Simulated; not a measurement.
Run report: CuSn, single-point calculation

- system: CuSn (R-3m, 6 atoms in the cell)
- method: DFT, PBE, dispersion d3bj, plane waves, PAW, no spin polarisation

The structure was built on a prototype by a generator; it need not be a known phase.

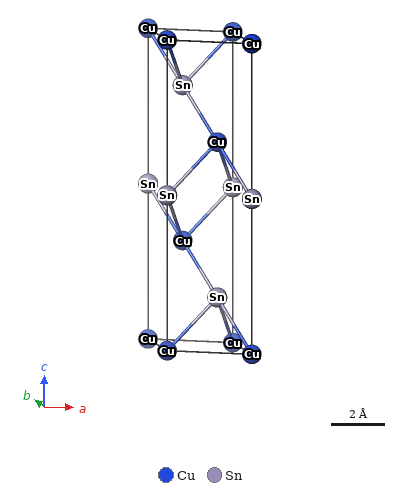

Fig. 1: The structure as given in the input (ball-and-stick view of the cell of the calculation, seen slightly off an axis).

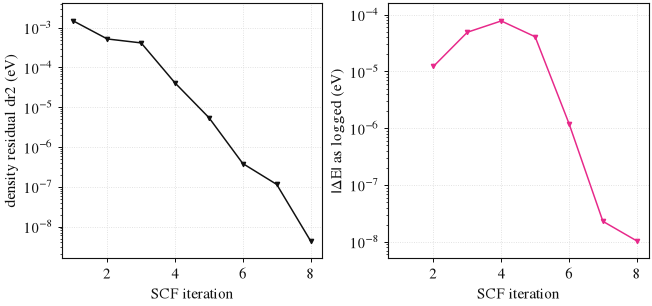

Fig. 2: Convergence of the self-consistent field: density residual dr2 and size of the energy change against the SCF iteration. The residual falls at every step.

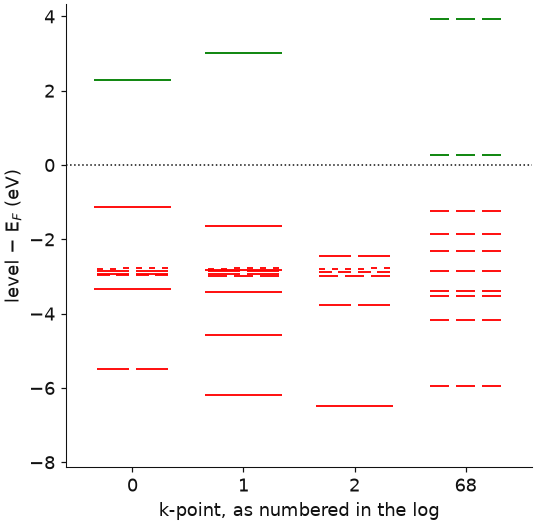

Fig. 3: Kohn–Sham levels near the Fermi level (dotted) at the few k-points that the log prints; levels within 0.02 eV of each other stand side by side. The system is metallic on the full mesh.

The input and output of the run follow.

The input
```yaml
crystal:
  lattice:
    - [3.3629727432, 0.0, 0.0]
    - [-1.6814863716, 2.9124198279, 0.0]
    - [0.0, 0.0, 11.8683415249]
  atoms:
    - { symbol: Cu, position: [0.0, 0.0, 0.0] }
    - { symbol: Sn, position: [0.6666666667, 0.3333333333, 0.1666666667] }
    - { symbol: Cu, position: [0.3333333333, 0.6666666667, 0.3333333333] }
    - { symbol: Sn, position: [0.0, 0.0, 0.5] }
    - { symbol: Cu, position: [0.6666666667, 0.3333333333, 0.6666666667] }
    - { symbol: Sn, position: [0.3333333333, 0.6666666667, 0.8333333333] }
basis:
  ecutwfc: 420
  ecutrho_ratio: 8
kpoints:
  mp_grid: { grid: [12, 12, 4] }
hamiltonian:
  xc: pbe
  dispersion: d3bj
scf:
  occupations: { method: gaussian, width: 0.1 }
  mixing: { preconditioner: local_kerker }
output:
  forces: true
  eigenvalues: true
  stress: true
```

Launched with:
```bash
dft run input.yaml --threads 1 --pin off --max-ram 2560MiB --backend cpu --events-out ev --progress --plain --runs-dir out
```

The program's output
```
Engine: dft, x86_64-unknown-linux-gnu
Pseudopotentials: kind: paw
Pseudopotential: Cu, paw, valence charge 19, recommended cutoff 420 eV (normal), Cu.paw
Pseudopotential: Sn, paw, valence charge 14, recommended cutoff 420 eV (normal), Sn.paw
Functional definition: PBE
  parameter kappa = 0.804
  parameter beta = 0.06672455060314922
  exchange = pbe_x(kappa = kappa, mu = beta*pi^2/3)
  correlation = pbe_c(beta = beta)
Crystal: 6 atoms, lattice volume = 116.243 Å³
Basis set: ecut = 420 eV, 2283 PW (Γ), exchange–correlation on 64×64×240 points (8 copies of the dense FFT grid, shifted against one another)
Bands: 60, of which v1, the nominal top of the filled ones, is band 50 counted from 1 (49 counted from 0)
Symmetry: 36 space group operations
Space group: R-3m (ITA 166), of the structure as read, at distance tolerance 4.9e-5 Å
k-points: 69 of 576
Non-local potential: Cu, projectors of the file, l = 0: 3, l = 1: 2, l = 2: 3, l = 3: 1
Non-local potential: Sn, projectors of the file, l = 0: 2, l = 1: 2, l = 2: 2, l = 3: 2
PAW form: soft (Blöchl's): semilocal exchange-correlation on the pseudo side does not see the compensation charge
PAW one-centre angular grid: Cu, 590 points (default); XC on 64 Gauss nodes
PAW one-centre angular grid: Sn, 590 points (default); XC on 64 Gauss nodes
Initial density: superposition of atomic densities (neutral atoms: chi_scale 0, normalization atom), corrected by the library's trained network
Initial wavefunctions: pseudopotential atomic-orbital guess
Functional: x = pbe(κ = 0.804, μ = 0.2195149727645171), c = pbe(β = 0.06672455060314922)
SCF iter   1: F=—  HF=-37949.951764 eV  |F-HF|=—  |Δ(HF+E_count)|=         —  Δρ=9.53e-4  dr2=1.48e-3  ethr=1.77e-3  ⟨swp⟩=7.7  Hψ=16976  notcnv=0  defer=39
SCF iter   2: F=—  HF=-37949.951777 eV  |F-HF|=—  |Δ(HF+E_count)|=   1.23e-5  Δρ=9.05e-4  dr2=5.22e-4  ethr=1.50e-6  ⟨swp⟩=2.4  Hψ=7353  notcnv=0  defer=41
SCF iter   3: F=—  HF=-37949.951826 eV  |F-HF|=—  |Δ(HF+E_count)|=   4.91e-5  Δρ=6.27e-4  dr2=4.15e-4  ethr=5.28e-7  ⟨swp⟩=2.0  Hψ=7318  notcnv=0  defer=41
SCF iter   4: F=—  HF=-37949.951748 eV  |F-HF|=—  |Δ(HF+E_count)|=   7.76e-5  Δρ=2.45e-4  dr2=4.09e-5  ethr=4.20e-7  ⟨swp⟩=2.0  Hψ=5283  notcnv=0  defer=41
SCF iter   5: F=—  HF=-37949.951707 eV  |F-HF|=—  |Δ(HF+E_count)|=   4.09e-5  Δρ=8.47e-5  dr2=5.49e-6  ethr=4.13e-8  ⟨swp⟩=1.0  Hψ=3910  notcnv=0  defer=41
SCF iter   6: F=—  HF=-37949.951706 eV  |F-HF|=—  |Δ(HF+E_count)|=   1.21e-6  Δρ=1.77e-5  dr2=3.85e-7  ethr=5.55e-9  ⟨swp⟩=2.2  Hψ=4888  notcnv=0  defer=41
SCF iter   7: F=—  HF=-37949.951706 eV  |F-HF|=—  |Δ(HF+E_count)|=   2.30e-8  Δρ=1.13e-5  dr2=1.15e-7  ethr=1.01e-10  ⟨swp⟩=10.1  Hψ=18511  notcnv=0
SCF iter   8: F=-37949.951706 eV  HF=-37949.951706 eV  |F-HF|=2.95e-9  |Δ(HF+E_count)|=   1.04e-8  Δρ=1.98e-6  dr2=4.37e-9  ethr=1.01e-10  ⟨swp⟩=4.0  Hψ=12827  notcnv=0
SCF 1 converged in 8 iterations: F = -37949.951706 eV  dr2 = 4.37e-9
  greatest PAW one-centre occupation: 1.000 electrons in one spin orbital (limit 2), on the Cu atom at site 4 (counted from 0), in its partial waves of l = 0
SCF converged after 8 iterations
Free energy (F): -37949.951706 eV
Harris-Foulkes:  -37949.951706 eV  (|F-HF|=2.95e-9)
Internal energy: -37949.939812 eV  (E = F + TS)
E sigma→0 (E₀):  -37949.945759 eV
Entropy (-TS):   -0.011894 eV (-1.982 meV/atom)
Fermi energy:    12.658974 eV
--- Per-component energies (eV) ---
  E_band       = -1480.368229
  E_kinetic    = 1460.015812
  E_local      = -16999.524215  (includes V_loc(G=0)·N_el)
  E_nonlocal   = 1084.860457
  E_hartree    = 8025.819275
  E_xc         = -1413.381096
  E_vxc        = -631.106413  (∫ρ·V_xc dr)
  E_paw        = -17411.280497  (= ΣΔE_a)
  E_vpaw       = -2446.260929  (= ΣTr[D̂ρ^β])
  E_aug_tail   = 0.000176  (compensation charges beyond the density's cutoff)
  E_ewald      = -12693.793702
  E_disp       = -2.656021  (pairwise vdW)
  E_smearing   = -0.011894  (= −TS)
  E_closure    = 0.000000  (closes the sum)
  Σ components = -37949.951706   (vs F -37949.951706, Δ=0.00e0)
--- Forces (eV/Å), atoms counted from 1 ---
  atom   1  Cu    -0.00000000     0.00000000     0.00000000
  atom   2  Sn     0.00000000    -0.00000000     0.00000000
  atom   3  Cu    -0.00000000     0.00000000     0.00000000
  atom   4  Sn     0.00000000     0.00000000     0.00000000
  atom   5  Cu     0.00000000     0.00000000    -0.00000000
  atom   6  Sn     0.00000000     0.00000000     0.00000000
  max |Σ_I F_I| component: 4.66e-27 eV/Å
--- Stress (GPa, compression-positive) ---
       -3.716794       0.000000       0.000000
        0.000000      -3.716794      -0.000000
       -0.000000      -0.000000      -3.762136
  P = ⅓ Tr σ = -3.7319 GPa (-37.319 kbar)
--- Band table (eV; the first three rows and the last of 69) ---
  k-point 0: bands = ["-100.0253", "-100.0252", "-100.0252", "-57.4828", "-57.4828", "-57.4827", "-57.3678", "-57.3678", "-57.3678", "-57.3678", "-57.3678", "-57.3678", "-8.7175", "-8.7175", "-8.7167", "-8.7167", "-8.7167", "-8.7167", "-8.6698", "-8.6599", "-8.6599", "-8.5957", "-8.5957", "-8.5903", "-8.5903", "-8.5903", "-8.5903", "1.8092", "2.7002", "2.7002", "7.1792", "7.1792", "9.3216", "9.6956", "9.6956", "9.6956", "9.6956", "9.7211", "9.7211", "9.8050", "9.8050", "9.8675", "9.8675", "9.8757", "9.8757", "9.8757", "9.8757", "11.5322", "14.9421", "19.0876", "19.0876", "19.4881", "19.4881", "19.4881", "19.4881", "21.1128", "21.1128", "22.2969", "22.2969", "22.2969"]
  k-point 1: bands = ["-100.0253", "-100.0252", "-100.0252", "-57.4828", "-57.4827", "-57.4827", "-57.3678", "-57.3678", "-57.3678", "-57.3678", "-57.3678", "-57.3678", "-8.7175", "-8.7175", "-8.7170", "-8.7170", "-8.7165", "-8.7165", "-8.6690", "-8.6632", "-8.6575", "-8.5952", "-8.5952", "-8.5921", "-8.5921", "-8.5890", "-8.5890", "1.8705", "2.3386", "3.0522", "6.4615", "8.0891", "9.2468", "9.6688", "9.6688", "9.6723", "9.7323", "9.7323", "9.7956", "9.7956", "9.8442", "9.8677", "9.8677", "9.8722", "9.8722", "9.8783", "9.8783", "11.0056", "15.6773", "19.0877", "19.1175", "19.1175", "19.3346", "19.3346", "19.6232", "19.6232", "21.9497", "21.9497", "22.7930", "22.7930"]
  k-point 2: bands = ["-100.0253", "-100.0253", "-100.0252", "-57.4828", "-57.4827", "-57.4827", "-57.3678", "-57.3678", "-57.3678", "-57.3678", "-57.3678", "-57.3678", "-8.7172", "-8.7172", "-8.7172", "-8.7172", "-8.7164", "-8.7164", "-8.6665", "-8.6665", "-8.6566", "-8.5939", "-8.5939", "-8.5939", "-8.5939", "-8.5885", "-8.5885", "2.0512", "2.0512", "3.2157", "6.1723", "8.8916", "8.8916", "9.6583", "9.6591", "9.6591", "9.7691", "9.7691", "9.7691", "9.7691", "9.8691", "9.8691", "9.8691", "9.8691", "9.8793", "9.8793", "10.2142", "10.2142", "17.2284", "17.2284", "19.2036", "19.2036", "19.2036", "19.2036", "19.6801", "19.6801", "21.8213", "21.8213", "23.0784", "23.1260"]
  k-point 68: bands = ["-100.0251", "-100.0251", "-100.0251", "-57.4825", "-57.4825", "-57.4825", "-57.3694", "-57.3694", "-57.3694", "-57.3693", "-57.3693", "-57.3693", "-8.6647", "-8.6647", "-8.6647", "-8.6573", "-8.6573", "-8.6573", "-8.6372", "-8.6372", "-8.6372", "-8.6354", "-8.6354", "-8.6354", "-8.5657", "-8.5657", "-8.5657", "6.6995", "6.6995", "6.6995", "8.4860", "8.4860", "8.4860", "9.1347", "9.1347", "9.1347", "9.2791", "9.2791", "9.2791", "9.7937", "9.7937", "9.7937", "10.3513", "10.3513", "10.3513", "10.7899", "10.7899", "10.7899", "11.4059", "11.4059", "11.4059", "12.9290", "12.9290", "12.9290", "16.5779", "16.5779", "16.5779", "17.0320", "17.0320", "17.0320"]
```

Summary

| quantity | value |
| --- | --- |
| outcome | converged |
| space group (tolerance 0.01 Å) | R-3m (166) |
| electrons treated | 99 |
| free energy | −37949.9517 eV |
| Fermi energy | 12.659 eV |
| gap on the k-point mesh | none (metallic) |
| pressure | −3.73 GPa |
| largest force (length of the vector) | under 0.001 eV/Å |
| hardware | 1 thread of Intel Xeon @ 2.50GHz (Skylake/Cascade Lake), 189 GiB of memory available, shared host |
| wall time | 62 s |
| peak memory | 0.69 GiB |

Settings chosen away from the usual ones: hamiltonian.dispersion set to d3bj; scf.mixing.preconditioner set to local_kerker; basis.ecutrho_ratio set to 8.
